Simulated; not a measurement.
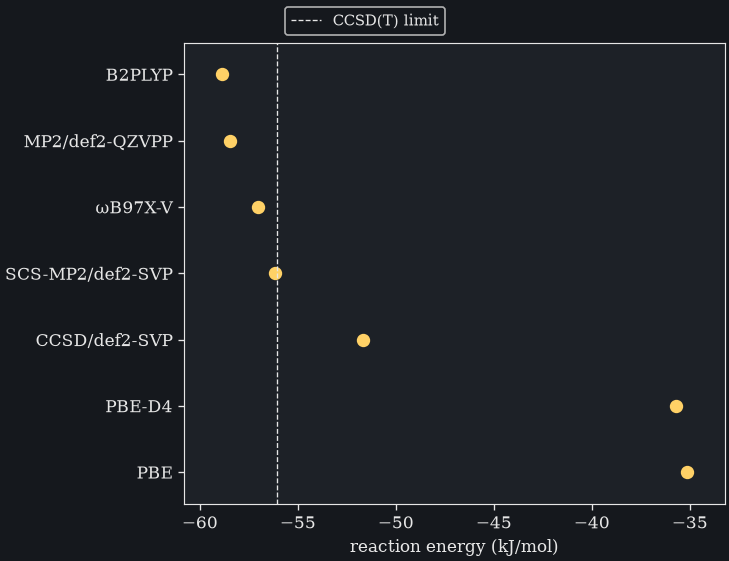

Electronic reaction energy of SiAsNH₆ (N[AsH][SiH3]) + C₂H₇BO (CB(C)O) → C₂H₉BOSi (CB(C)O[SiH3]) + AsNH₄ (N[AsH2]) (SMILES in brackets) at several levels (functionals in def2-TZVPP unless a basis is named), isolated molecules at PBE0-D4 triple-zeta geometries, minima by their frequencies, no zero-point or thermal terms. The line is frozen-core CCSD(T) at the basis limit (MP2 extrapolated from triple and quadruple zeta, plus CCSD(T) less MP2 in a smaller set). B2PLYP holds a correlation term that converges slowly with the basis, so part of the distance to the limit is basis error. No dispersion term is added to B2PLYP and PBE. The distance of MP2/def2-QZVPP, SCS-MP2/def2-SVP and CCSD/def2-SVP to the limit includes basis error.

> What range do the values span, the line included?

From −58.9 kJ/mol (B2PLYP) to −35.1 kJ/mol (PBE).

> What do zero-point energy and temperature add?

Zero-point change −6.7 kJ/mol; at 298.15 K and 1 bar the CCSD(T) limit plus thermal terms gives an enthalpy of reaction of −62.4 and a free energy of −63.6 kJ/mol (harmonic PBE0-D4 modes, ideal gas).

Caveats: no scalar relativity up to krypton; outer-core shells are correlated without core-valence functions, which makes the correlated values less sure; one conformer of each flexible molecule.
